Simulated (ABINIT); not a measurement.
# Band-structure run of PbHNO4 (part 1 of 4)

The run: band-structure run of PbHNO4 (7 atoms in the cell). Method and program: Kohn-Sham DFT of a periodic cell, PBE, unnamed-code PAW PBE generated set soft_1, frozen core, no spin polarisation (ABINIT 10.8.3).

The structure was built on a prototype by a generator; it need not be a known phase.

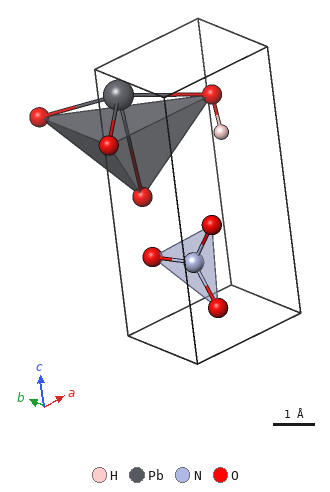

**Figure 1.** The structure as given in the input (polyhedral view of the cell of the calculation, seen slightly off an axis; polyhedra are completed across the faces of the cell). An atom can appear more than once, as a periodic image.

**Input file**
```
# Datasets: ground state, then fixed potential
ndtset 2

# Pseudopotentials
pp_dirpath "./"
pseudos "H.GGA_PBE-dft_soft_1.xml, Pb.GGA_PBE-dft_soft_1.xml, N.GGA_PBE-dft_soft_1.xml, O.GGA_PBE-dft_soft_1.xml"

# Structure
acell 4.2040661877 4.3392652379 6.7290690222 Angstrom
rprim
     0.9988496404     0.0264434467     0.0400017489
     0.4415494087     0.8967693346     0.0289634289
     0.2616781005     0.1861461067     0.9470344232
ntypat 4
znucl 1 82 7 8
natom 7
typat 1 2 3 4 4 4 4
xred
     0.8914500000     0.6820200000     0.6279600000
     0.1442600000     0.9287200000     0.8835200000
     0.2567000000     0.2886100000     0.3017100000
     0.8310800000     0.6505600000     0.7840500000
     0.3869400000     0.2238000000     0.1129500000
     0.3110400000     0.0357600000     0.4585600000
     0.0772600000     0.6063300000     0.3227500000
chkprim 0
chksymtnons 0
tolsym 1.0e-6

# Plane-wave basis
ecut 16.0
pawecutdg 32.0
pawxcdev 0
pawovlp -1

# Exchange and correlation
ixc 11

# Bands and occupations
occopt 3
tsmear 0.05 eV

# SCF cycle
nstep 100

# Output
iomode 3
prtwf 0
prteig 0
prtebands 0
enunit 1
prtden1 1

# Dataset 1
kptopt1 1
ngkpt1 4 4 3
nshiftk1 1
shiftk1 0.0 0.0 0.0
nband1 27
tolvrs1 1.0e-9

# Dataset 2: bands along X-G-Y
iscf2 -2
getden2 1
nband2 33
nbdbuf2 4
tolwfr2 1.0e-11
kptopt2 -2
ndivsm2 8
prteig2 1
prtvol2 -3
kptbounds2
     0.0000000000     0.0000000000     0.5000000000
     0.0000000000     0.0000000000     0.0000000000
     0.5000000000     0.0000000000     0.0000000000
```

Machine: 4 threads of Arm Neoverse V1, 24 GiB of memory available, shared host.

Launched with:
```bash
mpirun --bind-to none -np 4 abinit run.abi > log 2>&1
```

**Log**
```
.Version 10.8.3 of ABINIT
 DATASET    1 : space group P1 (#  1); Bravais aP (primitive triclinic)
================================================================================
 Values of the parameters that define the memory need for DATASET  1.
     intxc =       0    ionmov =       0      iscf =      17    lmnmax =      25
     lnmax =       7     mgfft =      48  mpssoang =       4    mqgrid =    3023
     natom =       7  nloc_mem =       2    nspden =       1   nspinor =       1
    nsppol =       1      nsym =       1    n1xccc =       1    ntypat =       4
    occopt =       3   xclevel =       2
       mpw =        2103          nfft =       43200          nkpt =          26
Pmy_natom=         2
 PAW method is used; the additional fine FFT grid is defined by:
   mgfftf=        72    nfftf =    145800
================================================================================
================================================================================

 DATASET    2 : space group P1 (#  1); Bravais aP (primitive triclinic)
================================================================================
 Values of the parameters that define the memory need for DATASET  2.
     intxc =       0    ionmov =       0      iscf =      -2    lmnmax =      25
     lnmax =       7     mgfft =      48  mpssoang =       4    mqgrid =    3023
     natom =       7  nloc_mem =       2    nspden =       1   nspinor =       1
    nsppol =       1      nsym =       1    n1xccc =       1    ntypat =       4
    occopt =       3   xclevel =       2
       mpw =        2115          nfft =       43200          nkpt =          23
Pmy_natom=         2
 PAW method is used; the additional fine FFT grid is defined by:
   mgfftf=        72    nfftf =    145800
================================================================================
================================================================================

--------------------------------------------------------------------------------
------------- Echo of variables that govern the present computation ------------
--------------------------------------------------------------------------------
 -outvars: echo values of preprocessed input variables --------
            acell      7.9445337099E+00  8.2000228873E+00  1.2716097534E+01 Bohr
              amu      1.00794000E+00  2.07200000E+02  1.40067400E+01
                       1.59994000E+01
          chkprim           0
      chksymtnons           0
             ecut      1.60000000E+01 Hartree
           enunit           1
           getden1          0
           getden2          1
             iscf1         17
             iscf2         -2
              ixc          11
           jdtset        1    2
           kptopt1          1
           kptopt2         -2
         kptrlatt        4    0    0      0    4    0      0    0    3
          kptrlen1     3.17781348E+01
          kptrlen2     3.00000000E+01
            natom           7
            nband1         27
            nband2         33
           nbdbuf1          0
           nbdbuf2          4
           ndtset           2
           ndivsm1          0
           ndivsm2          8
            ngfft          30      30      48
          ngfftdg          45      45      72
             nkpt1         26
             nkpt2         23
            nstep         100
             nsym           1
           ntypat           4
           occopt           3
        pawecutdg      3.20000000E+01 Hartree
          pawovlp     -1.0000000000E+00
         pawxcdev           0
        prtebands           0
           prteig1          0
           prteig2          1
           prtvol1          0
           prtvol2         -3
            prtwf           0
            rprim      9.9884964040E-01  2.6443446700E-02  4.0001748900E-02
                       4.4154940870E-01  8.9676933460E-01  2.8963428900E-02
                       2.6167810050E-01  1.8614610670E-01  9.4703442320E-01
           shiftk1     0.00000000E+00  0.00000000E+00  0.00000000E+00
           shiftk2     5.00000000E-01  5.00000000E-01  5.00000000E-01
          spgroup           1
           tolsym      1.00000000E-06
           tolvrs1     1.00000000E-09
           tolvrs2     0.00000000E+00
           tolwfr1     0.00000000E+00
           tolwfr2     1.00000000E-11
           tsmear      1.83746611E-03 Hartree
            typat      1  2  3  4  4  4  4
           useylm           1
           xangst      6.1558972692E+00  3.5396369796E+00  4.2374069939E+00
                       3.9409546316E+00  4.7366724116E+00  5.7713542973E+00
                       2.1621851544E+00  1.5295301332E+00  2.0021369925E+00
                       6.1169634706E+00  3.6060214926E+00  5.2180091776E+00
                       2.2525388636E+00  1.0553735764E+00  8.1299083086E-01
                       2.1821000351E+00  7.4811959054E-01  2.9790488833E+00
                       2.0544751272E+00  2.7722864724E+00  2.1459723838E+00
            xcart      1.1632959898E+01  6.6889444766E+00  8.0075387025E+00
                       7.4473249284E+00  8.9510136061E+00  1.0906278997E+01
                       4.0859377753E+00  2.8903930531E+00  3.7834905824E+00
                       1.1559385682E+01  6.8143930252E+00  9.8606082682E+00
                       4.2566815402E+00  1.9943670199E+00  1.5363300132E+00
                       4.1235714456E+00  1.4137411355E+00  5.6295865050E+00
                       3.8823953230E+00  5.2388621754E+00  4.0553000791E+00
             xred      8.9145000000E-01  6.8202000000E-01  6.2796000000E-01
                       1.4426000000E-01  9.2872000000E-01  8.8352000000E-01
                       2.5670000000E-01  2.8861000000E-01  3.0171000000E-01
                       8.3108000000E-01  6.5056000000E-01  7.8405000000E-01
                       3.8694000000E-01  2.2380000000E-01  1.1295000000E-01
                       3.1104000000E-01  3.5760000000E-02  4.5856000000E-01
                       7.7260000000E-02  6.0633000000E-01  3.2275000000E-01
            znucl        1.00000   82.00000    7.00000    8.00000

================================================================================

 chkinp: Checking input parameters for consistency, jdtset=   1.

 chkinp: Checking input parameters for consistency, jdtset=   2.

================================================================================
== DATASET  1 ==================================================================

--- !DatasetInfo
iteration_state: {dtset: 1, }
dimensions: {natom: 7, nkpt: 26, mband: 27, nsppol: 1, nspinor: 1, nspden: 1, mpw: 2103, }
cutoff_energies: {ecut:  16.0, pawecutdg:  32.0, }
electrons: {nelect:   4.40000000E+01, charge:   0.00000000E+00, occopt:   3.00000000E+00, tsmear:   1.83746611E-03, }
meta: {optdriver: 0, ionmov: 0, optcell: 0, iscf: 17, paral_kgb: 0, }
...

 Exchange-correlation functional for the present dataset will be:
  GGA: Perdew-Burke-Ernzerhof functional - ixc=11
  J.P.Perdew, K.Burke, M.Ernzerhof, PRL 77, 3865 (1996)

 Real(R)+Recip(G) space primitive vectors, cartesian coordinates (Bohr,Bohr^-1):
 R(1)=  7.9353946  0.2100809  0.3177952  G(1)=  0.1286048 -0.0625717 -0.0232363
 R(2)=  3.6207153  7.3535291  0.2375008  G(2)= -0.0025981  0.1381220 -0.0264309
 R(3)=  3.3275242  2.3670520 12.0425821  G(3)= -0.0033425 -0.0010728  0.0841731
 Unit cell volume ucvol=  6.8421498E+02 bohr^3
 Angles (23,13,12)=  7.19465973E+01  7.22910148E+01  6.22306270E+01 degrees

 Coarse grid specifications (used for wave-functions):

 getcut: wavevector=  0.0000  0.0000  0.0000  ngfft=  30  30  48
         ecut(hartree)=     16.000   => boxcut(ratio)=   2.03230

 Fine grid specifications (used for densities):

 getcut: wavevector=  0.0000  0.0000  0.0000  ngfft=  45  45  72
         ecut(hartree)=     32.000   => boxcut(ratio)=   2.10734

--- Pseudopotential description ------------------------------------------------
- pspini: atom type   1  psp file is ./H.GGA_PBE-dft_soft_1.xml
 Pseudopotential format is: paw10
 basis_size (lnmax)=  3 (lmn_size=  5), orbitals=   0   0   1
 Spheres core radius: rc_sph= 1.25477815
 Shapefunction is NUMERIC type: directly read from atomic data file
 Radius for shape functions =  1.25477815
 Compensation charge density is not taken into account in XC energy/potential

- pspini: atom type   2  psp file is ./Pb.GGA_PBE-dft_soft_1.xml
 Pseudopotential format is: paw10
 basis_size (lnmax)=  7 (lmn_size= 25), orbitals=   0   0   1   1   2   2   3
 Spheres core radius: rc_sph= 2.63805767
 Shapefunction is NUMERIC type: directly read from atomic data file
 Radius for shape functions =  2.63805767
 Compensation charge density is not taken into account in XC energy/potential

- pspini: atom type   3  psp file is ./N.GGA_PBE-dft_soft_1.xml
 Pseudopotential format is: paw10
 basis_size (lnmax)=  5 (lmn_size= 13), orbitals=   0   0   1   1   2
 Spheres core radius: rc_sph= 1.93318983
 Shapefunction is NUMERIC type: directly read from atomic data file
 Radius for shape functions =  1.93318983
 Compensation charge density is not taken into account in XC energy/potential

- pspini: atom type   4  psp file is ./O.GGA_PBE-dft_soft_1.xml
 Pseudopotential format is: paw10
 basis_size (lnmax)=  5 (lmn_size= 13), orbitals=   0   0   1   1   2
 Spheres core radius: rc_sph= 1.79523982
 Shapefunction is NUMERIC type: directly read from atomic data file
 Radius for shape functions =  1.79523982
 Compensation charge density is not taken into account in XC energy/potential

   3.00679546E+03                                ecore*ucvol(ha*bohr**3)
--------------------------------------------------------------------------------

================================================================================

--- !BeginCycle
iteration_state: {dtset: 1, }
solver: {iscf: 17, nstep: 100, nline: 4, wfoptalg: 10, }
tolerances: {tolvrs: 1.00E-09, }
...

     iter   Etot(hartree)      deltaE(h)  residm     nres2
 ETOT  1  -136.03156678849    -1.360E+02 3.722E-01 4.068E+01
 ETOT  2  -136.31842475813    -2.869E-01 3.523E-02 1.715E+01
 ETOT  3  -136.28872597050     2.970E-02 2.081E-02 1.096E+00
 ETOT  4  -136.28845276906     2.732E-04 1.070E-02 3.840E-01
 ETOT  5  -136.28816135915     2.914E-04 5.673E-03 4.998E-02
 ETOT  6  -136.28844336351    -2.820E-04 4.679E-03 6.345E-03
 ETOT  7  -136.28854084594    -9.748E-05 2.262E-03 1.318E-03
 ETOT  8  -136.28857185796    -3.101E-05 2.965E-03 2.699E-04
 ETOT  9  -136.28857814486    -6.287E-06 1.324E-03 6.247E-05
 ETOT 10  -136.28857985844    -1.714E-06 3.058E-03 9.462E-06
 ETOT 11  -136.28858000670    -1.483E-07 1.114E-03 2.421E-06
 ETOT 12  -136.28858001707    -1.038E-08 2.662E-03 5.614E-07
 ETOT 13  -136.28858001597     1.107E-09 7.474E-04 1.972E-07
 ETOT 14  -136.28858001487     1.100E-09 1.548E-03 5.010E-08
 ETOT 15  -136.28858001464     2.318E-10 4.368E-04 5.063E-09
 ETOT 16  -136.28858001464    -1.847E-12 7.334E-04 7.651E-10

 At SCF step   16       nres2   =  7.65E-10 < tolvrs=  1.00E-09 =>converged.

 Cartesian components of stress tensor (hartree/bohr^3)
  sigma(1 1)=  7.19864621E-06  sigma(3 2)=  4.65864566E-08
  sigma(2 2)=  4.97583328E-06  sigma(3 1)= -1.60108360E-07
  sigma(3 3)=  3.78014874E-06  sigma(2 1)= -9.43749343E-07

--- !ResultsGS
iteration_state: {dtset: 1, }
comment   : Summary of ground state results
lattice_vectors:
- [  7.9353946,   0.2100809,   0.3177952, ]
- [  3.6207153,   7.3535291,   0.2375008, ]
- [  3.3275242,   2.3670520,  12.0425821, ]
lattice_lengths: [   7.94453,    8.20002,   12.71610, ]
lattice_angles: [ 71.947,  72.291,  62.231, ] # degrees, (23, 13, 12)
lattice_volume:   6.8421498E+02
convergence: {deltae: -1.847E-12, res2:  7.651E-10, residm:  7.334E-04, diffor: null, }
etotal    :  -1.36288580E+02
entropy   :   0.00000000E+00
fermie    :   7.00813724E-02
cartesian_stress_tensor: # hartree/bohr^3
- [  7.19864621E-06,  -9.43749343E-07,  -1.60108360E-07, ]
- [ -9.43749343E-07,   4.97583328E-06,   4.65864566E-08, ]
- [ -1.60108360E-07,   4.65864566E-08,   3.78014874E-06, ]
pressure_GPa:  -1.5647E-01
xred      :
- [  8.9145E-01,   6.8202E-01,   6.2796E-01,  H]
- [  1.4426E-01,   9.2872E-01,   8.8352E-01, Pb]
- [  2.5670E-01,   2.8861E-01,   3.0171E-01,  N]
- [  8.3108E-01,   6.5056E-01,   7.8405E-01,  O]
- [  3.8694E-01,   2.2380E-01,   1.1295E-01,  O]
- [  3.1104E-01,   3.5760E-02,   4.5856E-01,  O]
- [  7.7260E-02,   6.0633E-01,   3.2275E-01,  O]
cartesian_forces: # hartree/bohr
- [  7.46310500E-06,  -5.94274024E-06,  -1.30522628E-04, ]
- [ -3.62980533E-07,  -6.83647710E-06,   9.90039249E-07, ]
- [ -3.46573023E-05,   3.07680050E-05,  -1.39322821E-04, ]
- [ -7.86891228E-06,  -4.96421762E-06,   2.14980778E-04, ]
- [  3.98661401E-05,  -1.23970642E-04,  -3.10460570E-04, ]
- [  1.93316008E-05,  -2.65366790E-04,   3.22915639E-04, ]
- [ -2.37716507E-05,   3.76312862E-04,   4.14195621E-05, ]
force_length_stats: {min:   6.91732258E-06, max:   4.18410987E-04, mean:   2.33458074E-04, }
...

 Integrated electronic density in atomic spheres:
 ------------------------------------------------
 Atom  Sphere_radius  Integrated_density
    1        1.25478          1.00680614
    2        2.63806         11.74727412
    3        1.93319          6.61369450
    4        1.79524          5.78642984
    5        1.79524          5.92581080
    6        1.79524          5.97551752
    7        1.79524          5.96438737

================================================================================

 ----iterations are completed or convergence reached----

 Mean square residual over all n,k,spin=   14.105E-07; max=  73.338E-05
 reduced coordinates (array xred) for    7 atoms
       0.891450000000      0.682020000000      0.627960000000
       0.144260000000      0.928720000000      0.883520000000
       0.256700000000      0.288610000000      0.301710000000
       0.831080000000      0.650560000000      0.784050000000
       0.386940000000      0.223800000000      0.112950000000
       0.311040000000      0.035760000000      0.458560000000
       0.077260000000      0.606330000000      0.322750000000
 rms dE/dt=  1.5634E-03; max dE/dt=  3.9478E-03; dE/dt below (all hartree)
    1      -0.000014340614     -0.000016454665      0.001609316981
    2       0.000006156121     -0.000012780879      0.000053721905
    3       0.000314985876     -0.000131812143      0.001768554467
    4      -0.000002679913     -0.000050194719     -0.002502734699
    5      -0.000189492660      0.000776880180      0.003947790724
    6      -0.000198122310      0.001740563239     -0.003276673051
    7       0.000098572506     -0.002755126595     -0.001262195453

 cartesian coordinates (angstrom) at end:
    1      6.15589726922849     3.53963697959534     4.23740699390364
    2      3.94095463163823     4.73667241163910     5.77135429728118
    3      2.16218515440404     1.52953013321310     2.00213699249029
    4      6.11696347061942     3.60602149261535     5.21800917761502
    5      2.25253886360499     1.05537357639336     0.81299083085632
    6      2.18210003507497     0.74811959054149     2.97904888325825
    7      2.05447512723263     2.77228647240310     2.14597238375509

 cartesian forces (hartree/bohr) at end:
    1      0.00000746310500    -0.00000594274024    -0.00013052262760
    2     -0.00000036298053    -0.00000683647710     0.00000099003925
    3     -0.00003465730234     0.00003076800498    -0.00013932282118
    4     -0.00000786891228    -0.00000496421762     0.00021498077802
    5      0.00003986614006    -0.00012397064206    -0.00031046056981
    6      0.00001933160078    -0.00026536678983     0.00032291563919
    7     -0.00002377165069     0.00037631286186     0.00004141956214
 frms,max,avg= 1.5695625E-04 3.7631286E-04  -2.824E-07  9.045E-06 -5.707E-06 h/b

 cartesian forces (eV/Angstrom) at end:
    1      0.00038376828927    -0.00030558798992    -0.00671174336831
    2     -0.00001866520947    -0.00035154578704     0.00005090986510
    3     -0.00178215014081     0.00158215442942    -0.00716426751641
    4     -0.00040463573849    -0.00025527033334     0.01105475608075
    5      0.00204999934538    -0.00637482672546    -0.01596452438031
    6      0.00099407088056    -0.01364570898173     0.01660498979876
    7     -0.00122238742644     0.01935078538807     0.00212987952042
 frms,max,avg= 8.0710149E-03 1.9350785E-02  -1.452E-05  4.651E-04 -2.935E-04 e/A
 length scales=  7.944533709942  8.200022887303 12.716097534288 bohr
              =  4.204066187700  4.339265237900  6.729069022200 angstroms
 Fermi (or HOMO) energy (eV) =   1.90701   Average Vxc (eV)=  -8.52140
 Eigenvalues (   eV  ) for nkpt=  26  k points:
 kpt#   1, nband= 27, wtk=  0.02083, kpt=  0.0000  0.0000  0.0000 (reduced coord)
 -25.34171  -19.95732  -19.63934  -17.15145  -14.84686  -14.82712  -14.82555  -14.81022
 -14.79434   -9.67440   -7.32442   -7.24428   -6.96759   -5.56874   -3.08920   -2.01276
  -1.78120   -1.55307   -1.53959   -1.06333   -0.86228   -0.22797    4.07851    4.82379
   5.97646    6.72832    6.80322
 prteigrs : prtvol=0 or 1, do not print more k-points.
```

Time and hardware: the PBE band structure behind this (7 atoms in its input) took 69 s on 4 MPI ranks of Arm Neoverse V1. The machine was shared with other jobs, which can slow a run.
